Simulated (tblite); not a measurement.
## Geometry relaxation, with input and output: C4H8OS2Si

System: C4H8OS2Si.
Method: GFN2-xTB geometry optimisation, gas phase (tblite 0.8.0).

It belongs to a series of runs on one base structure; here: H on Si replaced by SH.

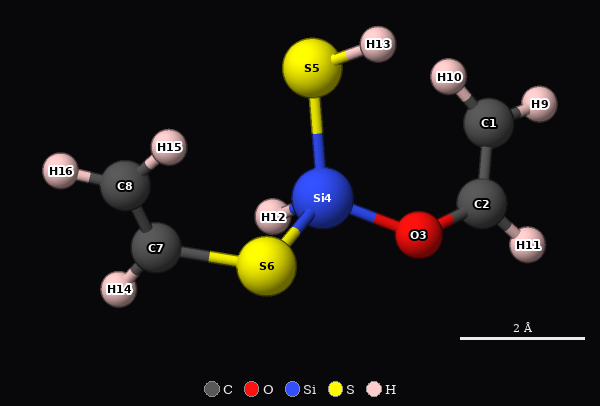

Fig. 1: The structure as given in the input (ball-and-stick view, seen at a tilt; atoms are numbered from 1 in the order of the input).

### Input file
```
{"job": {"kind": "relax", "xc": "GFN2-xTB", "basis": "xTB"}, "charge": 0, "multiplicity": 1}
C     -3.305400     0.371600     0.282100
C     -2.803100    -0.131400    -0.836600
O     -1.433800    -0.223000    -1.056300
Si    -0.181000    -0.393200     0.055800
S     -0.273900     0.857500     1.786100
S      1.700600    -0.115900    -0.967900
C      3.058300    -0.705500     0.070300
C      3.668200     0.129000     0.911700
H     -4.386200     0.395200     0.378800
H     -2.728900     0.759900     1.088600
H     -3.521100    -0.503300    -1.579500
H     -0.207800    -1.812500     0.550500
H     -0.700500     2.130100     1.373700
H      3.323800    -1.749900    -0.038100
H      3.315000     1.162900     0.940500
H      4.468300    -0.162900     1.564000
```

The first line tells a small driver script what to run in tblite; the rest is the geometry in Å.

Run on 1 CPU thread, shared host.

Run as:
```bash
OMP_NUM_THREADS=1 python <driver script> task.json out
```

### Output
```
step      E/eV     max force
  0    -678.49531    1.554
  1    -678.62347    1.114
  2    -678.71041    0.902
  3    -678.75012    0.731
  4    -678.82189    0.654
  5    -678.87414    0.569
  6    -678.89952    0.518
  7    -678.92092    0.382
  8    -678.94344    0.458
  9    -678.97115    0.450
 10    -678.99211    0.399
 11    -679.01096    0.299
 12    -679.02320    0.265
 13    -679.03393    0.253
 14    -679.04371    0.264
 15    -679.05120    0.187
 16    -679.05630    0.192
 17    -679.06055    0.165
 18    -679.06446    0.151
 19    -679.06785    0.146
 20    -679.07056    0.127
 21    -679.07282    0.140
 22    -679.07510    0.162
 23    -679.07722    0.126
 24    -679.07892    0.133
 25    -679.08048    0.110
 26    -679.08230    0.133
 27    -679.08450    0.159
 28    -679.08687    0.126
 29    -679.08899    0.101
 30    -679.09072    0.099
 31    -679.09239    0.112
 32    -679.09406    0.104
 33    -679.09543    0.105
 34    -679.09641    0.088
 35    -679.09714    0.077
 36    -679.09785    0.077
 37    -679.09849    0.057
 38    -679.09900    0.055
 39    -679.09948    0.062
 40    -679.10015    0.078
 41    -679.10124    0.100
 42    -679.10262    0.115
 43    -679.10394    0.086
 44    -679.10505    0.090
 45    -679.10616    0.100
 46    -679.10790    0.125
 47    -679.11065    0.181
 48    -679.11457    0.192
 49    -679.11970    0.151
 50    -679.12507    0.133
 51    -679.12941    0.220
 52    -679.11900    0.701
 53    -679.13233    0.276
 54    -679.13308    0.207
 55    -679.13768    0.118
 56    -679.13945    0.103
 57    -679.14080    0.071
 58    -679.14186    0.079
 59    -679.14236    0.089
 60    -679.14340    0.086
 61    -679.14441    0.064
 62    -679.14535    0.075
 63    -679.14603    0.068
 64    -679.14663    0.061
 65    -679.14723    0.059
 66    -679.14782    0.046
 67    -679.14831    0.047
 68    -679.14864    0.041
 69    -679.14883    0.029
 70    -679.14893    0.025
 71    -679.14900    0.025
 72    -679.14908    0.021
 73    -679.14917    0.029
 74    -679.14928    0.029
 75    -679.14937    0.028
 76    -679.14945    0.029
 77    -679.14954    0.027
 78    -679.14965    0.030
 79    -679.14974    0.030
 80    -679.14981    0.018
 81    -679.14986    0.017
 82    -679.14990    0.015
 83    -679.14997    0.024
 84    -679.15006    0.032
 85    -679.15019    0.038
 86    -679.15032    0.049
 87    -679.15046    0.048
 88    -679.15063    0.038
 89    -679.15082    0.037
 90    -679.15096    0.029
 91    -679.15105    0.017
 92    -679.15109    0.016
 93    -679.15114    0.015
 94    -679.15122    0.020
 95    -679.15131    0.018
 96    -679.15138    0.020
 97    -679.15143    0.039
 98    -679.15150    0.025
 99    -679.15165    0.022
100    -679.15181    0.037
101    -679.15202    0.047
102    -679.15217    0.042
103    -679.15226    0.029
104    -679.15232    0.020
105    -679.15239    0.016
106    -679.15247    0.022
107    -679.15253    0.017
108    -679.15257    0.016
109    -679.15261    0.017
110    -679.15264    0.036
111    -679.15271    0.021
112    -679.15280    0.020
113    -679.15300    0.031
114    -679.15312    0.036
115    -679.15341    0.055
116    -679.15357    0.085
117    -679.15411    0.075
118    -679.15453    0.045
119    -679.15514    0.071
120    -679.15529    0.061
121    -679.15551    0.045
122    -679.15584    0.074
123    -679.15595    0.047
124    -679.15609    0.037
125    -679.15628    0.034
126    -679.15657    0.063
127    -679.15688    0.078
128    -679.15730    0.061
129    -679.15689    0.261
130    -679.15830    0.105
131    -679.15895    0.099
132    -679.15261    0.675
133    -679.16061    0.042
134    -679.16147    0.038
135    -679.15312    0.764
136    -679.16277    0.042
137    -679.16376    0.067
138    -679.15106    0.882
139    -679.16508    0.075
140    -679.16611    0.100
141    -679.15033    0.964
142    -679.16774    0.107
143    -679.16899    0.131
144    -679.15096    1.028
145    -679.17123    0.136
146    -679.17290    0.157
147    -679.15215    1.086
148    -679.17604    0.153
149    -679.17823    0.171
150    -679.16305    1.004
151    -679.18268    0.157
152    -679.18536    0.175
153    -679.17199    0.942
154    -679.19055    0.144
155    -679.19327    0.152
156    -679.19053    0.676
157    -679.19908    0.112
158    -679.20132    0.120
159    -679.20339    0.369
160    -679.20654    0.114
161    -679.20769    0.083
162    -679.21007    0.102
163    -679.21093    0.064
164    -679.21155    0.060
165    -679.21189    0.072
166    -679.21220    0.074
167    -679.21256    0.073
168    -679.21308    0.107
169    -679.21357    0.078
170    -679.21418    0.062
171    -679.21449    0.062
172    -679.21492    0.059
173    -679.21541    0.053
174    -679.21585    0.063
175    -679.21623    0.067
176    -679.21690    0.068
177    -679.21802    0.073
178    -679.21970    0.080
179    -679.22161    0.089
180    -679.22239    0.173
181    -679.22494    0.102
182    -679.22721    0.092
183    -679.23054    0.141
184    -679.23230    0.132
185    -679.23471    0.132
186    -679.23753    0.283
187    -679.23992    0.078
188    -679.24118    0.146
189    -679.24279    0.078
190    -679.24364    0.105
191    -679.24449    0.085
192    -679.24540    0.068
193    -679.24588    0.043
194    -679.24637    0.050
195    -679.24685    0.058
196    -679.24737    0.064
197    -679.24793    0.050
198    -679.24826    0.047
199    -679.24851    0.041
200    -679.24866    0.041
201    -679.24882    0.035
202    -679.24892    0.019
203    -679.24896    0.015
204    -679.24899    0.014
205    -679.24904    0.016
206    -679.24910    0.016
207    -679.24915    0.015
208    -679.24919    0.013
209    -679.24922    0.015
210    -679.24925    0.011
211    -679.24928    0.011
212    -679.24933    0.013
213    -679.24937    0.013
214    -679.24939    0.015
215    -679.24941    0.009
```

### Trajectory as extended XYZ (Å, eV, eV/Å), 7 of the 216 frames kept, from step=0 to step=215
```
16
Properties=species:S:1:pos:R:3:forces:R:3 step=0 energy=-678.49531
C    -3.3054    0.3716    0.2821   -0.7830  -0.2290  -0.5660
C    -2.8031   -0.1314   -0.8366    0.5680   0.1840   0.8100
O    -1.4338   -0.2230   -1.0563    0.0950  -0.1750   0.6220
Si   -0.1810   -0.3932    0.0558   -0.8170  -0.9340  -0.9360
S    -0.2739    0.8575    1.7861   -0.2650   1.1970   0.3600
S     1.7006   -0.1159   -0.9679    0.1760  -0.0690  -0.4180
C     3.0583   -0.7055    0.0703   -0.1640   0.5160   0.8310
C     3.6682    0.1290    0.9117   -0.9330   0.0000  -0.7700
H    -4.3862    0.3952    0.3788    0.3190   0.0930   0.0920
H    -2.7289    0.7599    1.0886    0.1110   0.0290   0.1800
H    -3.5211   -0.5033   -1.5795    1.0750   0.0460  -0.1070
H    -0.2078   -1.8125    0.5505   -0.0620   0.8760  -0.1040
H    -0.7005    2.1301    1.3737    0.4180  -1.2750   0.0110
H     3.3238   -1.7499   -0.0381   -0.1480   0.1910  -0.1110
H     3.3150    1.1629    0.9405    0.3180  -0.4210   0.1770
H     4.4683   -0.1629    1.5640    0.0930  -0.0280  -0.0700
16
Properties=species:S:1:pos:R:3:forces:R:3 step=36 energy=-679.09785
C    -3.3351    0.3133    0.2778    0.0040  -0.0190  -0.0020
C    -2.6432   -0.0811   -0.7735   -0.0090   0.0170  -0.0060
O    -1.2971   -0.1841   -0.8523   -0.0330  -0.0190  -0.0010
Si   -0.0826   -0.4301    0.1779   -0.0360   0.0360   0.0040
S    -0.0592    0.8839    1.8943    0.0050  -0.0030  -0.0250
S     1.5772   -0.1434   -1.1310   -0.0050  -0.0190  -0.0170
C     2.8344   -0.6655    0.0170   -0.0020  -0.0020  -0.0010
C     3.4429    0.1631    0.8386    0.0230   0.0220  -0.0110
H    -4.4056    0.3955    0.2229    0.0640  -0.0300   0.0310
H    -2.8617    0.5667    1.2107   -0.0260  -0.0100  -0.0250
H    -3.1115   -0.3485   -1.7142    0.0320   0.0540   0.0170
H    -0.0898   -1.7487    0.7774   -0.0270  -0.0390   0.0170
H    -0.4502    1.9740    1.2482    0.0160   0.0080  -0.0220
H     3.0622   -1.7186   -0.0451    0.0010   0.0120   0.0130
H     3.2048    1.2132    0.8596   -0.0080  -0.0210   0.0260
H     4.2068   -0.1808    1.5153    0.0020   0.0120   0.0030
16
Properties=species:S:1:pos:R:3:forces:R:3 step=72 energy=-679.14908
C    -3.3199    0.0596    0.3335   -0.0020   0.0000   0.0010
C    -2.6178    0.1231   -0.7806   -0.0020   0.0010   0.0170
O    -1.2879   -0.0846   -0.8935    0.0030   0.0080  -0.0010
Si   -0.1377   -0.4380    0.1836    0.0090   0.0070  -0.0120
S     0.0152    1.0436    1.7457    0.0200   0.0050  -0.0010
S     1.5454   -0.5058   -1.1259    0.0020  -0.0110   0.0160
C     2.8382   -0.7461    0.0752    0.0030  -0.0020  -0.0050
C     3.3111    0.2145    0.8419   -0.0080  -0.0040  -0.0010
H    -4.3773    0.2436    0.3243    0.0070  -0.0010   0.0030
H    -2.8636   -0.1696    1.2803   -0.0010  -0.0040  -0.0130
H    -3.0567    0.3600   -1.7407   -0.0140  -0.0020  -0.0140
H    -0.3356   -1.6797    0.9076    0.0030   0.0060   0.0030
H     0.0229    2.0970    0.9391   -0.0130  -0.0090   0.0000
H     3.2289   -1.7519    0.0821   -0.0070   0.0050  -0.0040
H     2.9230    1.2178    0.8056    0.0000  -0.0070   0.0080
H     4.1043    0.0254    1.5453   -0.0030   0.0060   0.0000
16
Properties=species:S:1:pos:R:3:forces:R:3 step=108 energy=-679.15257
C    -3.2829    0.0569    0.3430   -0.0090  -0.0010   0.0080
C    -2.5955    0.1365   -0.7788    0.0030  -0.0090   0.0010
O    -1.2586   -0.0149   -0.8981    0.0010   0.0000   0.0050
Si   -0.1129   -0.3909    0.1769    0.0040  -0.0050  -0.0040
S     0.0780    1.1096    1.7184   -0.0010  -0.0030  -0.0040
S     1.5580   -0.5616   -1.1367    0.0010   0.0020  -0.0010
C     2.8574   -0.7829    0.0582   -0.0010  -0.0150  -0.0060
C     3.2971    0.1717    0.8515    0.0050   0.0120   0.0050
H    -4.3480    0.1871    0.3454    0.0010   0.0100  -0.0030
H    -2.8038   -0.1375    1.2863   -0.0090  -0.0030  -0.0010
H    -3.0533    0.3356   -1.7391   -0.0020   0.0080  -0.0010
H    -0.3485   -1.6166    0.9172    0.0080  -0.0040   0.0050
H    -0.2477    2.1386    0.9488   -0.0070   0.0060  -0.0100
H     3.2832   -1.7738    0.0370    0.0020  -0.0040  -0.0080
H     2.8734    1.1609    0.8437    0.0090   0.0020   0.0120
H     4.0964   -0.0097    1.5498   -0.0040   0.0040   0.0010
16
Properties=species:S:1:pos:R:3:forces:R:3 step=143 energy=-679.16899
C    -3.2309    0.0850    0.3708    0.0170   0.0050   0.0000
C    -2.5545    0.1344   -0.7610   -0.0080  -0.0080   0.0100
O    -1.2273   -0.0594   -0.9008   -0.0030  -0.0170   0.0230
Si   -0.0444   -0.2886    0.1780   -0.0200   0.0290   0.0190
S     0.0833    1.4279    1.4882   -0.0880   0.0430  -0.0870
S     1.5902   -0.6149   -1.1482    0.0340  -0.0400  -0.0130
C     2.9347   -0.8397   -0.0123    0.0130   0.0290   0.0070
C     3.2947    0.0298    0.9113   -0.0170  -0.0140   0.0070
H    -4.2917    0.2472    0.3786    0.0030   0.0020   0.0120
H    -2.7533   -0.1260    1.3125   -0.0110   0.0080  -0.0340
H    -3.0267    0.3419   -1.7139    0.0310  -0.0090   0.0190
H    -0.2189   -1.4446    1.0427   -0.0110   0.0210  -0.0030
H    -0.9453    2.0756    0.9480    0.0850  -0.0590   0.0610
H     3.4772   -1.7553   -0.1959   -0.0140   0.0440  -0.0230
H     2.7644    0.9515    1.0752   -0.0050  -0.0030  -0.0010
H     4.1409   -0.1559    1.5504   -0.0060  -0.0300   0.0030
16
Properties=species:S:1:pos:R:3:forces:R:3 step=179 energy=-679.22161
C    -3.1959    0.1307    0.3966   -0.0210   0.0060   0.0560
C    -2.5490    0.0472   -0.7507   -0.0270   0.0030   0.0070
O    -1.2353   -0.2067   -0.9072   -0.0510   0.0370   0.0610
Si    0.0061   -0.1613    0.1286    0.0430  -0.0040   0.0020
S     0.1605    1.8063    1.0061   -0.0750  -0.0470   0.0080
S     1.5941   -0.7188   -1.1793   -0.0010   0.0050   0.0450
C     2.9915   -0.7861   -0.1158   -0.0140   0.0040  -0.0500
C     3.1605   -0.1980    1.0535    0.0510  -0.0080  -0.0510
H    -4.2525    0.3190    0.4252    0.0090   0.0190  -0.0650
H    -2.7106   -0.0082    1.3466    0.0750  -0.0260  -0.0140
H    -3.0454    0.1837   -1.7034    0.0190  -0.0330  -0.0050
H    -0.0665   -1.1414    1.2034   -0.0570   0.0280   0.0110
H    -1.1503    2.0047    1.0906    0.0530   0.0080  -0.0410
H     3.7702   -1.3806   -0.5650    0.0530   0.0070  -0.0520
H     2.4155    0.4126    1.5253   -0.0610   0.0470   0.0190
H     4.0994   -0.2942    1.5691    0.0050  -0.0470   0.0670
16
Properties=species:S:1:pos:R:3:forces:R:3 step=215 energy=-679.24941
C    -3.1846    0.1675    0.4434    0.0010   0.0010  -0.0010
C    -2.5668   -0.0207   -0.7069   -0.0030  -0.0040  -0.0020
O    -1.2459   -0.2277   -0.8737   -0.0010   0.0040   0.0040
Si   -0.0138   -0.2198    0.1735    0.0050   0.0000   0.0010
S     0.1597    1.7192    1.1062    0.0030  -0.0040   0.0020
S     1.5787   -0.7108   -1.1618    0.0000  -0.0030  -0.0010
C     3.0248   -0.6187   -0.1736   -0.0060   0.0060   0.0010
C     3.1224   -0.3081    1.1061    0.0020   0.0000   0.0020
H    -4.2467    0.3178    0.4758    0.0040   0.0060  -0.0010
H    -2.6559    0.1641    1.3805   -0.0030  -0.0020  -0.0050
H    -3.0869   -0.0250   -1.6562   -0.0060   0.0000  -0.0010
H    -0.1577   -1.2115    1.2286   -0.0010   0.0010   0.0030
H    -0.9893    2.1879    0.6422   -0.0030  -0.0030   0.0020
H     3.8931   -0.8625   -0.7662    0.0040  -0.0030   0.0000
H     2.2763   -0.0524    1.7186    0.0020  -0.0030  -0.0020
H     4.0849   -0.2902    1.5873    0.0000   0.0050  -0.0010
```

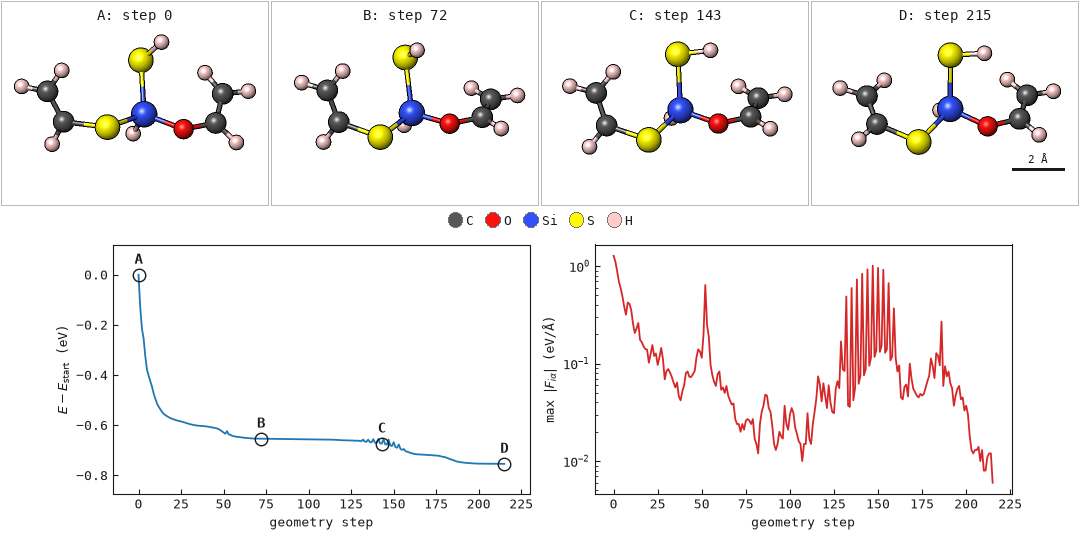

Fig. 2: Frames of the relaxation (ball-and-stick view, seen at a tilt) above the curves, on which the letters mark them (steps are counted from 0).

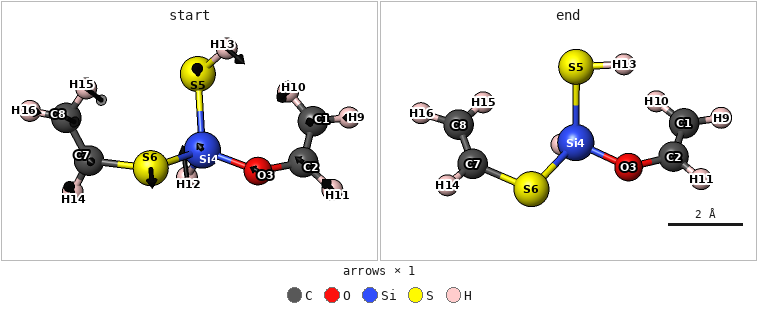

Fig. 3: Before (left) and after (right) the relaxation, at one scale (ball-and-stick view, seen at a tilt). The black arrows give the displacements, at true length. The energy falls by 0.754 eV in 215 geometry steps. The largest force component goes from 1.3 to 0.006 eV/Å. The atom that moves furthest after the best rigid fit is H15 (1.75 Å). Largest moves by element: H 1.75 Å, S 1.18 Å, C 0.70 Å, Si 0.27 Å, O 0.26 Å. Among the contacts that change: S5–H13 1.404 → 1.325 Å, O3–Si4 1.684 → 1.617 Å, S6–C7 1.808 → 1.754 Å, Si4–H12 1.503 → 1.455 Å. Among the angles that change: Si4–S5–H13 107.8° → 95.6°, O3–C2–H11 121.0° → 111.2°, O3–Si4–S6 108.8° → 99.3°. (Atoms are counted from 1 in the order of the input.)

### Results in brief

- outcome: converged
- total energy: −679.2494 eV
- wall time: 2.1 s
- peak memory: 0.24 GiB

Hardware: one thread of Arm Neoverse V1. The machine was shared with other jobs.
